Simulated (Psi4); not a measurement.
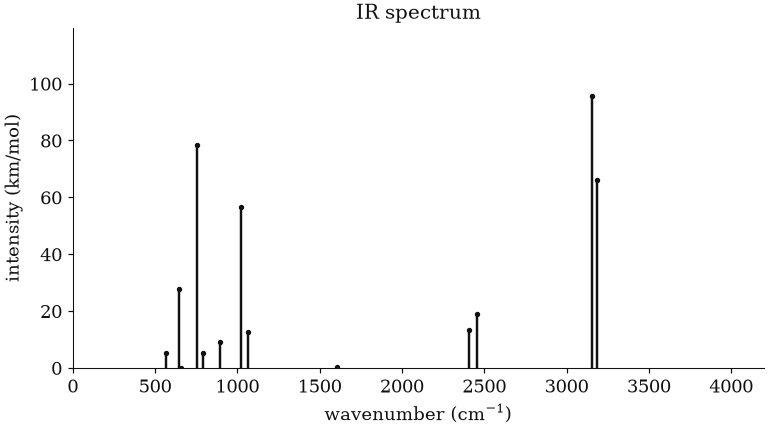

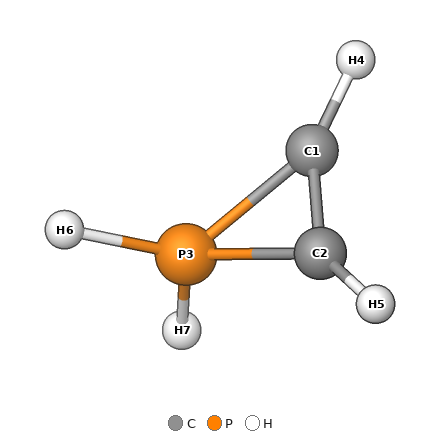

Infrared spectrum of C₂H₄P⁺, SMILES C1=C[PH2+]1. Unscaled harmonic wavenumbers and double-harmonic intensities, SVWN-RPA/def2-TZVP with Psi4, at a geometry relaxed at this level, isolated molecule. Modes within 2 cm⁻¹ of each other count as one line, with their intensities summed.

Q: Which lines are the most intense?

A: 3153.3 cm⁻¹ (95.7 km/mol), 751.7 cm⁻¹ (78.5 km/mol) and 3186.9 cm⁻¹ (65.9 km/mol).

Q: List the modes.

A:
```tsv
cm⁻¹	km/mol
566.5	5.1
647.6	27.9
659.7	0.0
751.7	78.5
788.2 (×2)	5.1
893.4 (×2)	9.2
1022.9	56.5
1064.3	12.7
1608.2	0.3
2404.3	13.5
2457.5	18.8
3153.3	95.7
3186.9	65.9
```

Time and hardware: the Psi4 run behind this (7 atoms in its input) took 2.2 min on one thread of Intel Xeon 6975P-C (Granite Rapids). Launch command: `psi4 -i job.in -o job.out -n 1`. The host was shared with other jobs, which can slow a run.
